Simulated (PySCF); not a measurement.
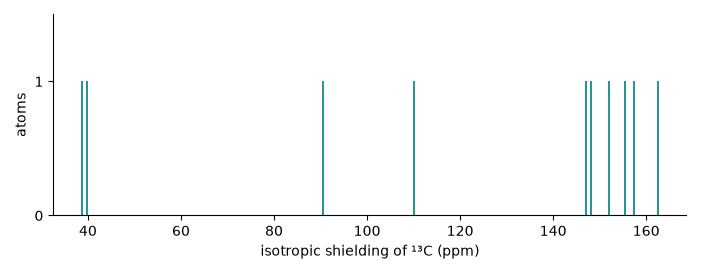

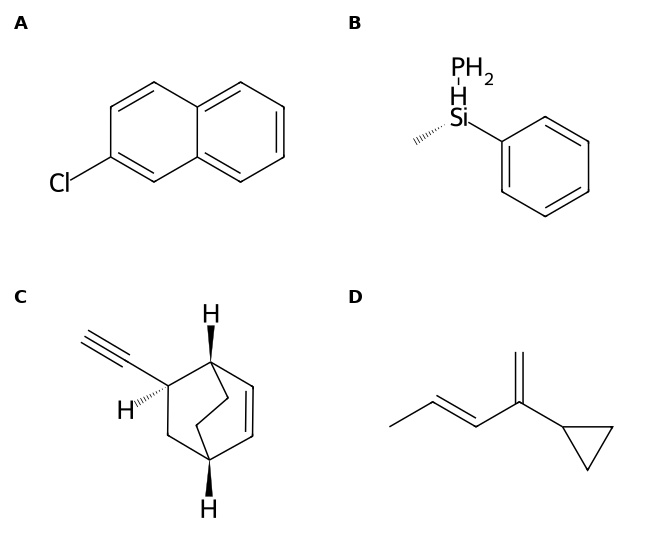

The sticks are computed shieldings of one of the molecules, for one fixed geometry (PBE0-D3(BJ)/def2-SVP) without averaging over rotations. Low shielding means a high chemical shift. Method: GIAO PBE0/pcSseg-1 NMR shielding, non-relativistic, IEF-PCM chloroform (PySCF 2.14.0).

> Which molecule gives this pattern?

C, `C#C[C@@H]1C[C@H]2C=C[C@@H]1CC2`. Its 10 C atoms give lines at 38.7, 39.9, 90.6, 110.1, 147.1, 148.1, 151.9, 155.4, 157.3, 162.5 ppm.

Run times: 4 timed runs behind this (PBE0/pcSseg-1 NMR shielding; inputs of 18 to 22 atoms) took 40 to 52 s of wall time each, on one thread (processor not recorded).
